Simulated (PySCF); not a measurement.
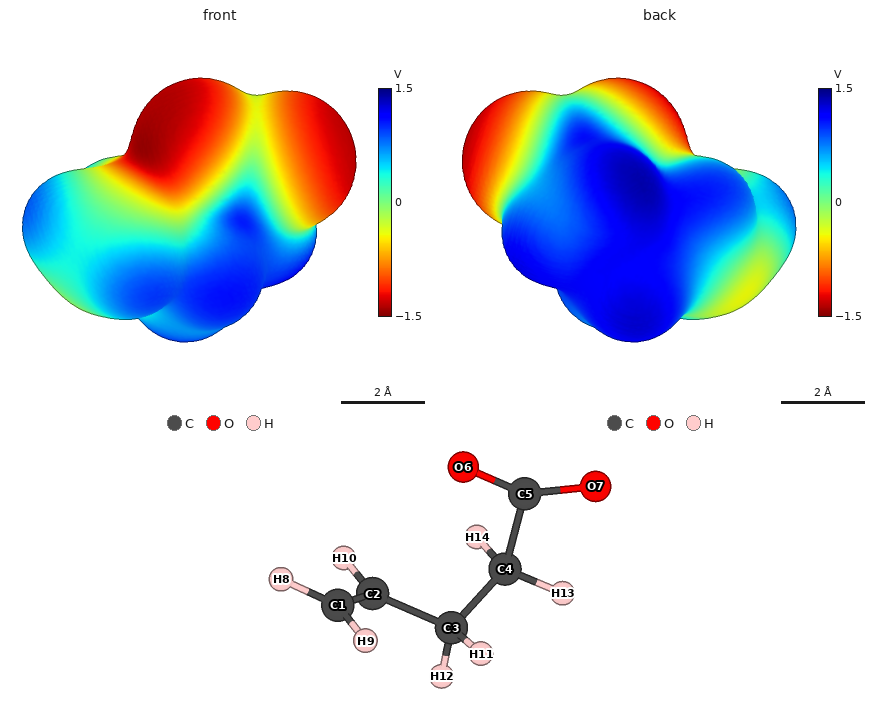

Figure 1: C5H7O2 (SMILES C=CCCC([O])=O) (doublet). The electrostatic potential painted on the density surface at 0.002 e/bohr³, seen from the front and from behind; red is negative and blue positive. The bare structure is drawn below in the same view.

Geometry: GFN2-xTB.

Method: UKS B3LYP, pcH-1 on C H O, non-relativistic, mean-field spin-orbit, GIAO in PySCF.

The calculation's input:

```
{"job": {"kind": "epr", "basis": "pcH-1"}, "charge": 0, "multiplicity": 2}
C      1.874819     1.158562    -0.093552
C      1.212720     0.026108     0.087444
C      0.105524    -0.439735    -0.797987
C     -1.073340    -0.976457    -0.041001
C     -1.721704     0.311978     0.890087
O     -0.856736     0.795119     1.563245
O     -2.890212     0.400010     0.636283
H      2.662629     1.466714     0.570698
H      1.640451     1.830464    -0.903039
H      1.466883    -0.632779     0.905849
H     -0.200509     0.355479    -1.482009
H      0.478386    -1.272235    -1.413384
H     -1.884856    -1.323617    -0.672876
H     -0.814735    -1.700084     0.728077
```

Launched as:

```sh
OMP_NUM_THREADS=1 python probes_run.py task.json out
```

Question: Describe the electrostatic potential map.

Answer: The most negative region (about −1.4 V) lies over O6, the most positive (about +1.4 V) over H14. O6 is the likeliest acceptor of a hydrogen bond.

The PySCF run behind this (14 atoms in its input) took 41 s of wall time on one thread of Arm Neoverse V2, with a peak memory of 0.99 GiB. The host was shared, so the time is rough.
